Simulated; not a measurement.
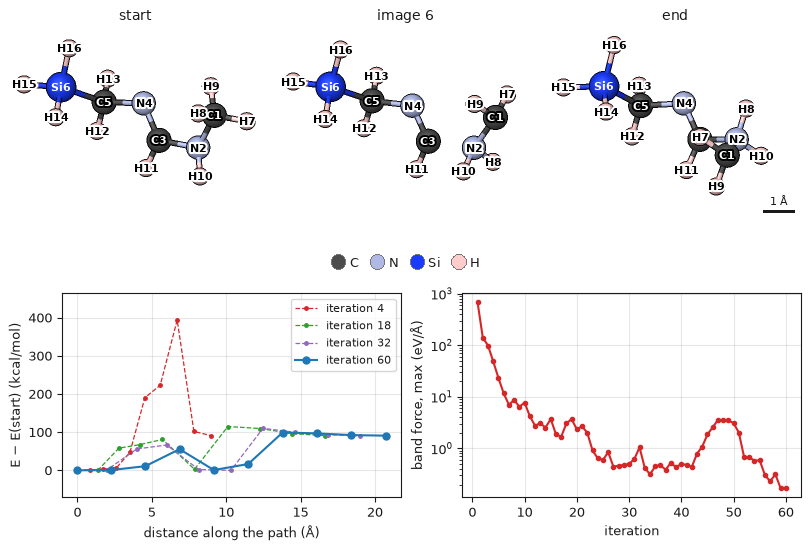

NEB run on C3H10N2Si. Images are numbered from 0 (start) to 9 (end). The plot follows the band through its iterations. The picture is a ball-and-stick view, seen from a free direction.

Method: RKS PBE/STO-3G. Set-up: 8 movable images; no climbing image; force threshold 0.03 eV/Å; iteration limit 60; starting path through a guess of the saddle point.

### Judge this run.

The result isn't final. The band hadn't converged when the run stopped after 60 iterations. The largest component of the band force went from 680 to 0.17 eV/Å. The barrier read from it is provisional, though the highest image hardly moved in the last two iterations. The first iteration put the highest image at 3930.6 kcal/mol. The highest point, image 6, lies 99.2 kcal/mol above the start and 8.3 kcal/mol above the end; the end is at +90.9 kcal/mol relative to the start. The profile has 2 maxima (images 3, 6) with a dip at image 4 (+0.8 kcal/mol), which on an unconverged band is provisional.

Limits of the set-up: STO-3G is a minimal basis, so the numbers are rough.

The run took 12 min on 1 thread of AMD EPYC 9R45 96-Core Processor (Zen 5), on a shared host, peak memory 0.12 GiB.
